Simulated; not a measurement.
# CH7ClSi3: vertical energies of changing the electron count

What does it cost to change the electron count of CH7ClSi3? Wanted for CH7ClSi3: vertical energies of changing the electron count.

Computed with an electronic-structure code through its Python package. Level of theory: PBE/6-31G*.

**1. The structure**

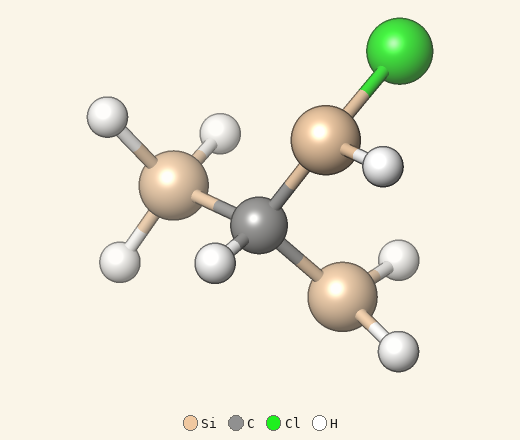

The structure that the script starts from, seen from a chosen angle (silicon light orange, carbon grey, chlorine green, hydrogen white).

Input file ch7clsi3.xyz:

```xyz
12

Si   -1.26370   -0.55500    1.08730
C     0.29290    0.26940    0.45550
Si    1.35720   -0.90640   -0.27410
Si    0.11320    1.48110   -0.80790
Cl   -0.93280    0.83540   -2.52160
H    -2.18100    0.57830    1.61400
H    -0.96210   -1.44500    2.18100
H    -1.98310   -1.22300   -0.00520
H     0.74310    0.74270    1.37700
H     2.76720   -0.40330   -0.48210
H     0.87080   -1.68500   -1.39570
H     1.25540    2.25550   -1.19420
```

**2. Script**

run_ip.py

```python
import dft as az

BASIS_SET = "6-31G*"
XC = "PBE"


def energy_of(molecule, charge=0, unpaired=0):
    calc = (
        molecule.calculation()
        .basis(gaussian=BASIS_SET)
        .functional(XC)
    )
    if charge:
        calc = calc.charge(charge)
    if unpaired:
        calc = calc.spin("collinear", total=unpaired)
    return calc.run().report["free_energy_ev"]


def main() -> None:
    molecule = az.Crystal.molecule_from_extxyz("ch7clsi3.xyz")

    parent = energy_of(molecule, 0, 0)
    cation = energy_of(molecule, 1, 1)
    print(f"E(N)   = {parent:.5f} eV")
    print(f"E(N-1) = {cation:.5f} eV  (1 unpaired)")
    print(f"vertical ionisation energy {cation - parent:.3f} eV")


if __name__ == "__main__":
    main()
```

**3. Running it**

On the command line:

```console
$ python run_ip.py
```

The log of the run:

```text
E(N)   = -37284.08837 eV
E(N-1) = -37276.93747 eV  (1 unpaired)
vertical ionisation energy 7.151 eV
```

It took 9.4 s on 1 thread of Intel Xeon Platinum 8375C at 2.90GHz (Ice Lake), shared host; peak memory 0.26 GiB.

**4. The engine's runs**

From the records of these 2 runs:

| run | system | unpaired or total moment | energy (eV) | <S²> | SCF cycles | CPU time (s) |
| --- | --- | --- | --- | --- | --- | --- |
| 1 | CH7ClSi3 | not set | -37284.0884 | 0.00 | 20 | 3.3 |
| 2 | CH7ClSi3, charge +1 | 1 | -37276.9375 | 0.76 | 20 | 5.6 |

Totals carry meaning only in balanced differences at one level of theory.

**5. What came out**

| quantity | value |
| --- | --- |
| vertical ionisation energy | 7.151 eV |
| runs compared | 2 |

**Reading.** The ionisation energy is a difference of two total energies at the neutral geometry. Removing an electron costs 7.15 eV. Total energies depend on the basis set; only differences at equal settings carry meaning. The geometry is a force-field or estimated start, not a minimum of this method, and the basis set is short of its limit. All parts are taken at fixed geometry, without zero-point energy.
